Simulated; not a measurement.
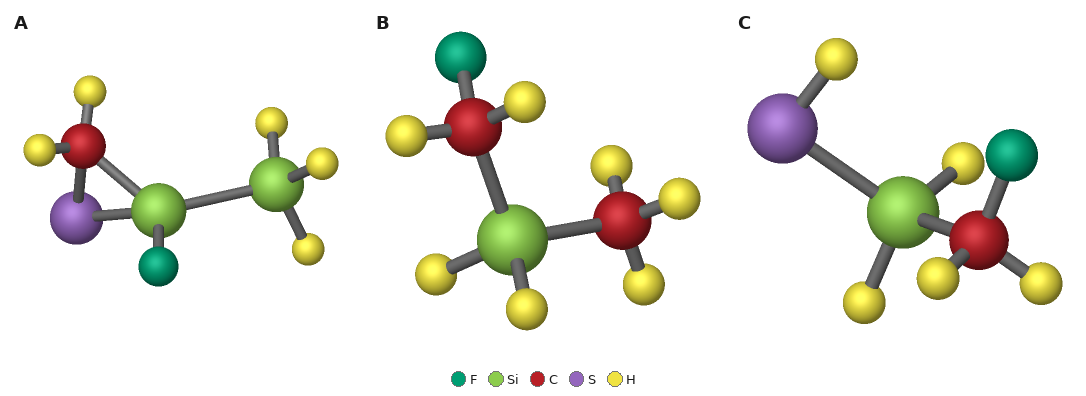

```sh
dft run in.yaml --threads 4 --pin off --events-out ev --progress --plain --max-ram 10444MiB
```

```yaml
crystal:
  periodic: [false, false, false]
  atoms:
    - {symbol: F, position_ang: [-2.211696, 0.146889, 0.352999]}
    - {symbol: Si, position_ang: [-0.700823, 0.159436, -0.165259]}
    - {symbol: Si, position_ang: [0.499235, -1.631492, 0.700635]}
    - {symbol: C, position_ang: [0.033779, 1.795155, -0.543874]}
    - {symbol: S, position_ang: [-0.314068, 0.805375, -2.098757]}
    - {symbol: H, position_ang: [0.327272, -1.713379, 2.174186]}
    - {symbol: H, position_ang: [1.926969, -1.399225, 0.367534]}
    - {symbol: H, position_ang: [0.025749, -2.891380, 0.073853]}
    - {symbol: H, position_ang: [-0.593178, 2.679039, -0.464817]}
    - {symbol: H, position_ang: [1.089659, 1.998383, -0.393801]}
basis:
  gaussian: {orbitals: def2-TZVPP}
hamiltonian: {xc: r2scan, dispersion: d4}
output: {forces: true, orbitals: {seedname: orbitals}}
```

> Which panel shows the molecule in this file?

A. The file holds CH5FSSi2, `F[Si@]1([SiH3])CS1`.

Timing: 3 timed runs behind this (inputs of 9 to 11 atoms) took 2.6 to 29 s of wall time each, on 2 to 4 threads of various Arm Neoverse and Intel Xeon processors. The hosts were shared, so the times are rough. The program was a development build.
